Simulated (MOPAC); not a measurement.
## Si$_{2}$H$_{3}$OF$_{3}$ (charge +1): geometry relaxation (part 1 of 2)

The run: geometry relaxation of Si$_{2}$H$_{3}$OF$_{3}$, charge +1, multiplicity 2. Method and program: PM7, unrestricted, dispersion built in (MOPAC 23.2.5).

The geometry was optimised with PM7.

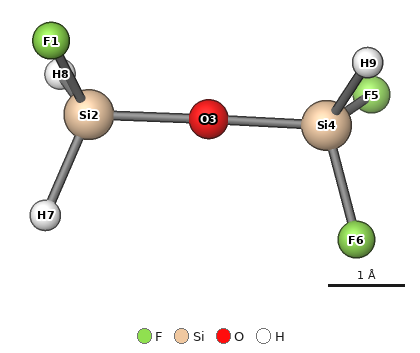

Fig. 1: The starting structure (ball-and-stick view, seen at a tilt; atoms are numbered from 1 in the order of the input). Bond lengths as drawn: F–Si 1.57 Å, H–Si 1.46 to 1.47 Å and O–Si 1.56 to 1.59 Å.

## Summary

```tsv
quantity	value
outcome	converged
total energy	−71.128282 hartree
dispersion energy	−0.000358 hartree
heat of formation	−186.43 kcal/mol
basis functions	37
largest force	0.001 eV/Å
⟨S²⟩	0.751
hardware	1 thread of Arm Neoverse N1, 16 GiB of memory available, shared host
wall time	0.62 s
peak memory	0.093 GiB
```

MOPAC's energies along a path are heats of formation.

## Input file (job.mop)
```
PM7 CYCLES=300 DISP GNORM=0.05 UHF DOUBLET CHARGE=1 AUX(PRECISION=9) THREADS=1
F3H3OSi2 charge 1

F      0.022975 +1    -2.210696 +1     1.256546 +1
Si     0.706070 +1    -1.424485 +1     0.080298 +1
O     -0.057819 +1    -0.038849 +1    -0.033415 +1
Si    -0.786566 +1     1.331836 +1    -0.173081 +1
F     -1.311016 +1     1.453153 +1    -1.643355 +1
F      0.285777 +1     2.465177 +1    -0.042354 +1
H      2.116112 +1    -1.197996 +1     0.400818 +1
H      0.559906 +1    -2.184254 +1    -1.162128 +1
H     -1.868963 +1     1.497905 +1     0.801485 +1
```

Launch command:
```bash
mopac job.mop
```

## Output
```
MOPAC v23.2.5
PM7 CALCULATION RESULTS

 *  PM7        - The PM7 Hamiltonian to be used
 *  DOUBLET    - SPIN STATE DEFINED AS A DOUBLET
 *  UHF        - UNRESTRICTED HARTREE-FOCK CALCULATION
 *
 *
 *
 *                 CHARGE ON SYSTEM = +1
 *
 *
 *
 *  THREADS=1  - MULTI-THREADING NOT USED
 *  CYCLES=    - DO A MAXIMUM OF 300 STEPS
 *  GNORM      - EXIT WHEN GRADIENT NORM DROPS BELOW 0.050
 *  AUX        - OUTPUT AUXILIARY INFORMATION
 *  DISP       - PRINT DISPERSION AND HYDROGEN BOND ENERGIES
PM7 CYCLES=300 DISP GNORM=0.05 UHF DOUBLET CHARGE=1 AUX(PRECISION=9) THREADS=1
 F3H3OSi2 charge 1

   ATOM   CHEMICAL          X               Y               Z
  NUMBER   SYMBOL      (ANGSTROMS)     (ANGSTROMS)     (ANGSTROMS)

     1       F          0.02297500  *  -2.21069600  *   1.25654600  *
     2      Si          0.70607000  *  -1.42448500  *   0.08029800  *
     3       O         -0.05781900  *  -0.03884900  *  -0.03341500  *
     4      Si         -0.78656600  *   1.33183600  *  -0.17308100  *
     5       F         -1.31101600  *   1.45315300  *  -1.64335500  *
     6       F          0.28577700  *   2.46517700  *  -0.04235400  *
     7       H          2.11611200  *  -1.19799600  *   0.40081800  *
     8       H          0.55990600  *  -2.18425400  *  -1.16212800  *
     9       H         -1.86896300  *   1.49790500  *   0.80148500  *

          CARTESIAN COORDINATES

    NO.       ATOM           X           Y           Z

     1         F          0.0230     -2.2107      1.2565
     2        Si          0.7061     -1.4245      0.0803
     3         O         -0.0578     -0.0388     -0.0334
     4        Si         -0.7866      1.3318     -0.1731
     5         F         -1.3110      1.4532     -1.6434
     6         F          0.2858      2.4652     -0.0424
     7         H          2.1161     -1.1980      0.4008
     8         H          0.5599     -2.1843     -1.1621
     9         H         -1.8690      1.4979      0.8015

           Empirical Formula: H3 O F3 Si2  =     9 atoms

      MOLECULAR POINT GROUP   :   Cs

 DOUBLET STATE CALCULATION

          UHF CALCULATION, NO. OF ALPHA ELECTRONS =   19
                           NO. OF BETA  ELECTRONS =   18

          Geometry optimization using EF

          DIAGONAL MATRIX USED AS START HESSIAN
```

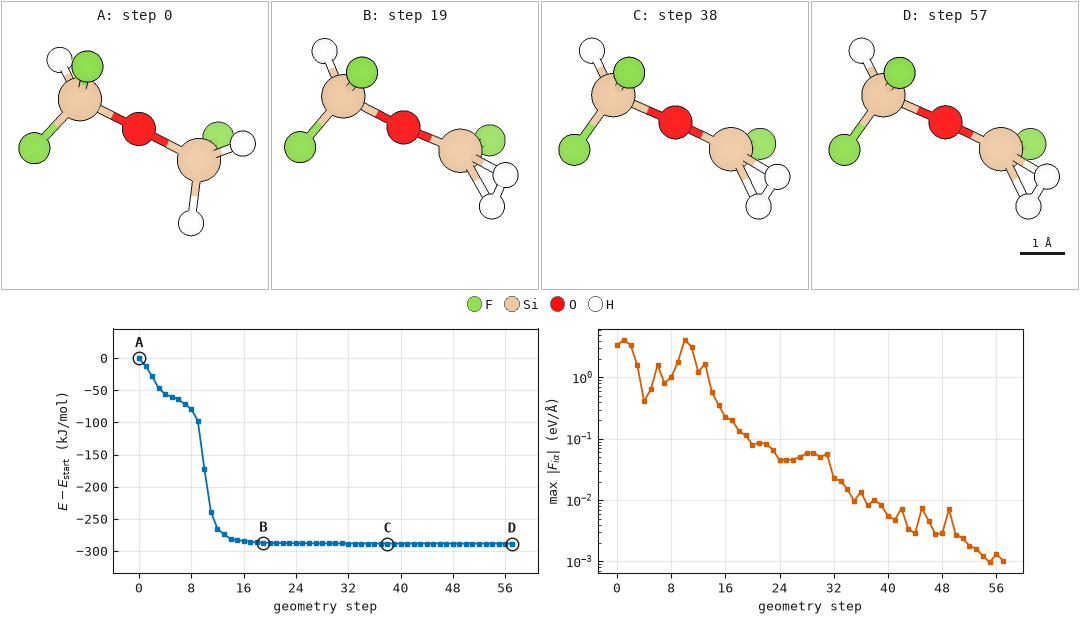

Fig. 2: Frames of the relaxation (ball-and-stick view, seen at an oblique angle) above the curves, on which the letters mark them (steps are counted from 0).

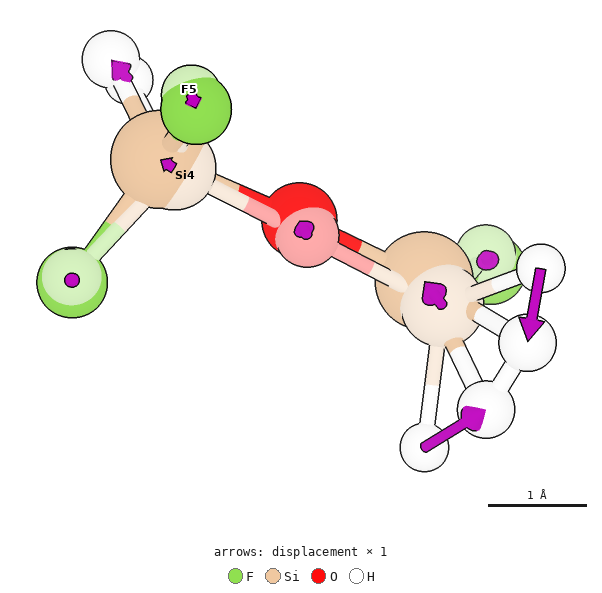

Fig. 3: Start (faint) and end (solid) with the displacements as pink arrows, at true length (ball-and-stick view, seen at an oblique angle). The two geometries are laid on each other by the best rigid fit. The largest move after the best rigid fit is that of H7, 1.02 Å. By element the largest moves are H 1.02 Å, Si 0.44 Å, F 0.29 Å, O 0.25 Å. Among the contacts that change: H7–H8 2.416 → 0.849 Å, Si2–H7 1.464 → 1.753 Å, Si2–O3 1.586 → 1.486 Å, O3–Si4 1.559 → 1.649 Å. Among the angles that change: H7–Si2–H8 111.2° → 28.0°, F1–Si2–O3 106.3° → 128.2°, O3–Si2–H7 110.1° → 117.0°. After 57 geometry steps the energy has fallen by 288.2 kJ/mol. Largest force component: 3.4 eV/Å at the start, 0.001 eV/Å at the end. (Atoms are counted from 1 in the order of the input.)

```
 CYCLE:     1 TIME:   0.023 TIME LEFT:  2.00D  GRAD.:   166.661 HEAT: -117.5424
 CYCLE:     2 TIME:   0.008 TIME LEFT:  2.00D  GRAD.:   166.088 HEAT: -120.3787
 CYCLE:     3 TIME:   0.016 TIME LEFT:  2.00D  GRAD.:   131.803 HEAT: -124.2930
 CYCLE:     4 TIME:   0.016 TIME LEFT:  2.00D  GRAD.:    64.019 HEAT: -128.7055
 CYCLE:     5 TIME:   0.008 TIME LEFT:  2.00D  GRAD.:    22.868 HEAT: -130.9228
 CYCLE:     6 TIME:   0.008 TIME LEFT:  2.00D  GRAD.:    37.408 HEAT: -131.9565
 CYCLE:     7 TIME:   0.008 TIME LEFT:  2.00D  GRAD.:    59.491 HEAT: -132.8006
 CYCLE:     8 TIME:   0.016 TIME LEFT:  2.00D  GRAD.:    34.076 HEAT: -134.6477
 CYCLE:     9 TIME:   0.008 TIME LEFT:  2.00D  GRAD.:    45.990 HEAT: -136.4286
 CYCLE:    10 TIME:   0.008 TIME LEFT:  2.00D  GRAD.:    83.946 HEAT: -140.8578
 CYCLE:    11 TIME:   0.016 TIME LEFT:  2.00D  GRAD.:   203.471 HEAT: -158.6840
 CYCLE:    12 TIME:   0.016 TIME LEFT:  2.00D  GRAD.:   149.238 HEAT: -174.6058
 CYCLE:    13 TIME:   0.023 TIME LEFT:  2.00D  GRAD.:    67.310 HEAT: -180.9507
 CYCLE:    14 TIME:   0.016 TIME LEFT:  2.00D  GRAD.:    77.260 HEAT: -182.9983
 CYCLE:    15 TIME:   0.008 TIME LEFT:  2.00D  GRAD.:    30.165 HEAT: -184.6492
 CYCLE:    16 TIME:   0.008 TIME LEFT:  2.00D  GRAD.:    15.847 HEAT: -185.1845
 CYCLE:    17 TIME:   0.008 TIME LEFT:  2.00D  GRAD.:    12.732 HEAT: -185.4781
 CYCLE:    18 TIME:   0.008 TIME LEFT:  2.00D  GRAD.:    11.331 HEAT: -185.8436
 CYCLE:    19 TIME:   0.008 TIME LEFT:  2.00D  GRAD.:     6.816 HEAT: -186.0229
 CYCLE:    20 TIME:   0.016 TIME LEFT:  2.00D  GRAD.:     5.010 HEAT: -186.1160
 CYCLE:    21 TIME:   0.000 TIME LEFT:  2.00D  GRAD.:     4.324 HEAT: -186.1659
 CYCLE:    22 TIME:   0.016 TIME LEFT:  2.00D  GRAD.:     3.736 HEAT: -186.2057
 CYCLE:    23 TIME:   0.008 TIME LEFT:  2.00D  GRAD.:     3.426 HEAT: -186.2346
 CYCLE:    24 TIME:   0.008 TIME LEFT:  2.00D  GRAD.:     2.865 HEAT: -186.2573
 CYCLE:    25 TIME:   0.008 TIME LEFT:  2.00D  GRAD.:     2.567 HEAT: -186.2764
 CYCLE:    26 TIME:   0.008 TIME LEFT:  2.00D  GRAD.:     2.530 HEAT: -186.2943
 CYCLE:    27 TIME:   0.008 TIME LEFT:  2.00D  GRAD.:     2.630 HEAT: -186.3185
 CYCLE:    28 TIME:   0.008 TIME LEFT:  2.00D  GRAD.:     2.987 HEAT: -186.3370
 CYCLE:    29 TIME:   0.008 TIME LEFT:  2.00D  GRAD.:     2.901 HEAT: -186.3523
 CYCLE:    30 TIME:   0.008 TIME LEFT:  2.00D  GRAD.:     2.793 HEAT: -186.3767
 CYCLE:    31 TIME:   0.016 TIME LEFT:  2.00D  GRAD.:     2.463 HEAT: -186.3909
 CYCLE:    32 TIME:   0.008 TIME LEFT:  2.00D  GRAD.:     2.330 HEAT: -186.4087
 CYCLE:    33 TIME:   0.008 TIME LEFT:  2.00D  GRAD.:     1.459 HEAT: -186.4159
 CYCLE:    34 TIME:   0.008 TIME LEFT:  2.00D  GRAD.:     0.985 HEAT: -186.4196
 CYCLE:    35 TIME:   0.008 TIME LEFT:  2.00D  GRAD.:     0.757 HEAT: -186.4246
 CYCLE:    36 TIME:   0.016 TIME LEFT:  2.00D  GRAD.:     0.631 HEAT: -186.4264
 CYCLE:    37 TIME:   0.008 TIME LEFT:  2.00D  GRAD.:     0.610 HEAT: -186.4274
 CYCLE:    38 TIME:   0.008 TIME LEFT:  2.00D  GRAD.:     0.461 HEAT: -186.4279
 CYCLE:    39 TIME:   0.008 TIME LEFT:  2.00D  GRAD.:     0.515 HEAT: -186.4290
 CYCLE:    40 TIME:   0.008 TIME LEFT:  2.00D  GRAD.:     0.431 HEAT: -186.4294
 CYCLE:    41 TIME:   0.008 TIME LEFT:  2.00D  GRAD.:     0.232 HEAT: -186.4296
 CYCLE:    42 TIME:   0.008 TIME LEFT:  2.00D  GRAD.:     0.199 HEAT: -186.4297
 CYCLE:    43 TIME:   0.008 TIME LEFT:  2.00D  GRAD.:     0.348 HEAT: -186.4294
 CYCLE:    44 TIME:   0.008 TIME LEFT:  2.00D  GRAD.:     0.179 HEAT: -186.4301
 CYCLE:    45 TIME:   0.008 TIME LEFT:  2.00D  GRAD.:     0.167 HEAT: -186.4302
 CYCLE:    46 TIME:   0.016 TIME LEFT:  2.00D  GRAD.:     0.330 HEAT: -186.4302
 CYCLE:    47 TIME:   0.008 TIME LEFT:  2.00D  GRAD.:     0.181 HEAT: -186.4307
 CYCLE:    48 TIME:   0.008 TIME LEFT:  2.00D  GRAD.:     0.124 HEAT: -186.4308
 CYCLE:    49 TIME:   0.008 TIME LEFT:  2.00D  GRAD.:     0.134 HEAT: -186.4309
 CYCLE:    50 TIME:   0.008 TIME LEFT:  2.00D  GRAD.:     0.359 HEAT: -186.4289
 CYCLE:    51 TIME:   0.008 TIME LEFT:  2.00D  GRAD.:     0.132 HEAT: -186.4311
 CYCLE:    52 TIME:   0.016 TIME LEFT:  2.00D  GRAD.:     0.110 HEAT: -186.4311
 CYCLE:    53 TIME:   0.008 TIME LEFT:  2.00D  GRAD.:     0.076 HEAT: -186.4311
 CYCLE:    54 TIME:   0.008 TIME LEFT:  2.00D  GRAD.:     0.084 HEAT: -186.4312
 CYCLE:    55 TIME:   0.008 TIME LEFT:  2.00D  GRAD.:     0.080 HEAT: -186.4312
 CYCLE:    56 TIME:   0.008 TIME LEFT:  2.00D  GRAD.:     0.057 HEAT: -186.4312
 CYCLE:    57 TIME:   0.008 TIME LEFT:  2.00D  GRAD.:     0.061 HEAT: -186.4312
 CYCLE:    58 TIME:   0.008 TIME LEFT:  2.00D  GRAD.:     0.042 HEAT: -186.4312

     GRADIENT =  0.04236 IS LESS THAN CUTOFF =  0.05000

 -------------------------------------------------------------------------------
 PM7 CYCLES=300 DISP GNORM=0.05 UHF DOUBLET CHARGE=1 AUX(PRECISION=9) THREADS=1
 F3H3OSi2 charge 1

     GEOMETRY OPTIMISED USING EIGENVECTOR FOLLOWING (EF).
     SCF FIELD WAS ACHIEVED

                              PM7 CALCULATION

          FINAL HEAT OF FORMATION =       -186.43123 KCAL/MOL =    -780.02826 KJ/MOL

          TOTAL ENERGY            =     -44633.67091 KCAL/MOL = ELECTRONIC ENERGY + CORE-CORE REPULSION
          ENERGY OF ATOMS         =      44447.46409 KCAL/MOL
                              SUM =       -186.20681 KCAL/MOL
          DISPERSION ENERGY       =         -0.22441 KCAL/MOL
                              SUM =       -186.43123 KCAL/MOL = FINAL HEAT OF FORMATION

          TOTAL ENERGY            =      -1935.49916 EV
          ELECTRONIC ENERGY       =      -4935.30714 EV
          CORE-CORE REPULSION     =       2999.80798 EV
          COSMO AREA              =        140.01 SQUARE ANGSTROMS
          COSMO VOLUME            =        133.54 CUBIC ANGSTROMS

          GRADIENT NORM           =          0.04236          =       0.01412 PER ATOM
          IONIZATION POTENTIAL    =         15.960675 EV
          ALPHA SOMO LUMO (EV)    =        -15.961 -6.455
          BETA  SOMO LUMO (EV)    =        -18.190 -8.259
          NO. OF ALPHA ELECTRONS  =         19
          NO. OF BETA  ELECTRONS  =         18
          MOLECULAR WEIGHT        =        132.1893         POINT GROUP:  C1

          MOLECULAR DIMENSIONS (Angstroms)

            Atom       Atom       Distance
            H     9    H     7     5.32013
            F     1    F     5     4.35900
            H     8    F     6     2.56081

          SCF CALCULATIONS        =         63

          WALL-CLOCK TIME         =      0.586 SECONDS
          COMPUTATION TIME        =      0.512 SECONDS

   ATOM   CHEMICAL          X               Y               Z
  NUMBER   SYMBOL      (ANGSTROMS)     (ANGSTROMS)     (ANGSTROMS)

     1       F          0.25283501  *  -2.35604543  *   1.34659469  *
     2      Si          0.46794603  *  -1.34984059  *   0.22955497  *
     3       O         -0.19301093  *  -0.03325776  *   0.03851041  *
     4      Si         -0.85917662  *   1.45483601  *  -0.20823623  *
     5       F         -1.18476103  *   1.43358242  *  -1.72461359  *
     6       F          0.33521705  *   2.41611605  *   0.02184162  *
     7       H          1.92529965  *  -1.65090838  *  -0.69662193  *
     8       H          1.31147789  *  -2.02074651  *  -1.15223039  *
     9       H         -2.01155102  *   1.65073438  *   0.68326967  *

                             CARTESIAN COORDINATES

   1    F        0.252835013    -2.356045433     1.346594692
   2   Si        0.467946035    -1.349840586     0.229554973
   3    O       -0.193010932    -0.033257758     0.038510414
   4   Si       -0.859176625     1.454836006    -0.208236229
   5    F       -1.184761034     1.433582418    -1.724613593
   6    F        0.335217048     2.416116048     0.021841616
   7    H        1.925299653    -1.650908381    -0.696621929
   8    H        1.311477887    -2.020746511    -1.152230392
   9    H       -2.011551019     1.650734377     0.683269669

           Empirical Formula: H3 O F3 Si2  =     9 atoms

      MOLECULAR POINT GROUP   :   C1

          ALPHA EIGENVALUES
 -47.33034 -45.57941 -45.39224 -38.00049 -26.61073 -24.26230 -22.52319 -22.39581
 -21.73687 -21.49686 -21.41891 -21.29249 -20.38632 -20.30230 -19.72859 -19.55264
 -19.20902 -18.22620 -15.96067  -6.45519  -5.67311  -4.41165  -3.94739  -3.20951
  -2.64997  -1.91269   0.77459  13.61057  13.81699  14.86637  15.66030  16.59901
  18.78084  18.83773  19.06419  19.85570  20.15071

           BETA EIGENVALUES
 -47.19442 -45.57225 -45.38519 -37.32606 -26.46186 -24.14785 -22.47287 -21.91848
 -21.52024 -21.47370 -21.36800 -21.32694 -20.30103 -20.25663 -19.50480 -19.40741
 -19.12627 -18.18954  -8.25877  -6.41014  -5.54444  -4.27993  -3.90149  -3.08231
  -2.50407  -1.58285   0.85680  13.88935  13.99745  15.17984  15.71224  16.69163
  18.78284  18.84362  19.06657  19.86626  20.17440

              NET ATOMIC CHARGES AND DIPOLE CONTRIBUTIONS

  ATOM NO.   TYPE          CHARGE      No. of ELECS.   s-Pop       p-Pop       d-Pop
    1          F          -0.141960        7.1420     1.91095     5.23101
    2         Si           0.614345        3.3857     0.54921     2.49064     0.34580
    3          O          -0.444322        6.4443     1.56215     4.88217
    4         Si           0.742716        3.2573     0.84714     2.07242     0.33772
    5          F          -0.241971        7.2420     1.91944     5.32253
    6          F          -0.238116        7.2381     1.91940     5.31871
    7          H           0.257619        0.7424     0.74238
    8          H           0.257615        0.7424     0.74239
    9          H           0.194074        0.8059     0.80593
 DIPOLE           X         Y         Z       TOTAL
 POINT-CHG.     2.557    -5.595    -0.493     6.171
 HYBRID         1.370    -0.472    -0.921     1.717
 SUM            3.928    -6.067    -1.413     7.364

          ATOMIC ORBITAL ELECTRON POPULATIONS

     Atom    s        px        py        pz      x^2-y^2     xz        z^2       yz        xy
    1  F   1.91095   1.87343   1.70402   1.65355
    2 Si   0.54921   0.91875   0.75374   0.81815   0.07456   0.05729   0.05570   0.08616   0.07208
    3  O   1.56215   1.67276   1.48052   1.72888
    4 Si   0.84714   0.82224   0.50975   0.74043   0.07074   0.07552   0.06457   0.06265   0.06425
    5  F   1.91944   1.91365   1.91075   1.49813
    6  F   1.91940   1.64835   1.75171   1.91866
    7  H   0.74238
    8  H   0.74239
    9  H   0.80593

                    (SZ)    =    0.500000
                    (S**2)  =    0.751341

          ATOMIC ORBITAL SPIN POPULATIONS

    Atom   Total    s     px     py     pz   x^2-y^2  xz     z^2    yz     xy
         Atomic
    1  F  0.0512  0.001  0.033  0.006  0.011
    2 Si  0.7694  0.016  0.392  0.143  0.218  0.003 -0.001  0.001  0.001 -0.002
    3  O  0.1794  0.012  0.085  0.034  0.049
    4 Si -0.0076 -0.001 -0.002 -0.006  0.000  0.000  0.000  0.000  0.000  0.000
    5  F  0.0014 -0.000 -0.000 -0.000  0.002
    6  F  0.0036 -0.000  0.001  0.003 -0.000
    7  H  0.0018  0.002
    8  H  0.0012  0.001
    9  H -0.0003 -0.000

 *                    *
 * JOB ENDED NORMALLY *
 *                    *

 TOTAL JOB TIME:             0.59 SECONDS

 == MOPAC DONE ==
```
